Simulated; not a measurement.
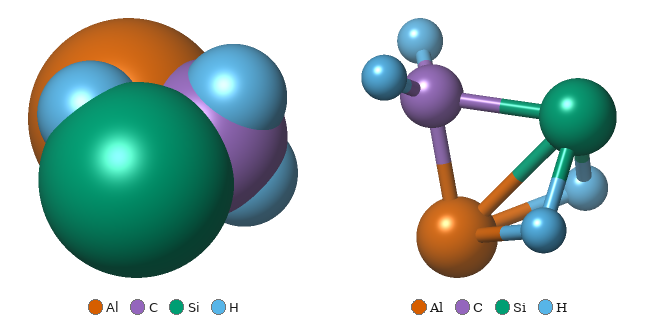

Two views of one molecule.

The species is neutral and a spin doublet. Computed geometry: PBE0-D4/def2-TZVP optimisation. No frequency run is at hand to confirm it as a minimum.

### Count the atoms of each element.

CH₄AlSi, 7 atoms: 1 carbon, 4 hydrogen, 1 aluminium and 1 silicon.

### What is the point group of this geometry?

Cs.

### How many sets of symmetry-equivalent atoms are there?

5: 1 Al, 1 C, 1 Si, 2 H, 2 H.

### How many bonds of each kind are drawn?

2 C–H, 2 Al–H, 2 Si–H, 1 C–Al, 1 C–Si, 1 Al–Si. Sticks follow a distance rule.

The PBE0-D4/def2-TZVP run behind this (7 atoms in its input) needed 51 s on 2 threads of Intel Xeon Platinum 8259CL. The host was shared, so the time is rough. The program was a development build.
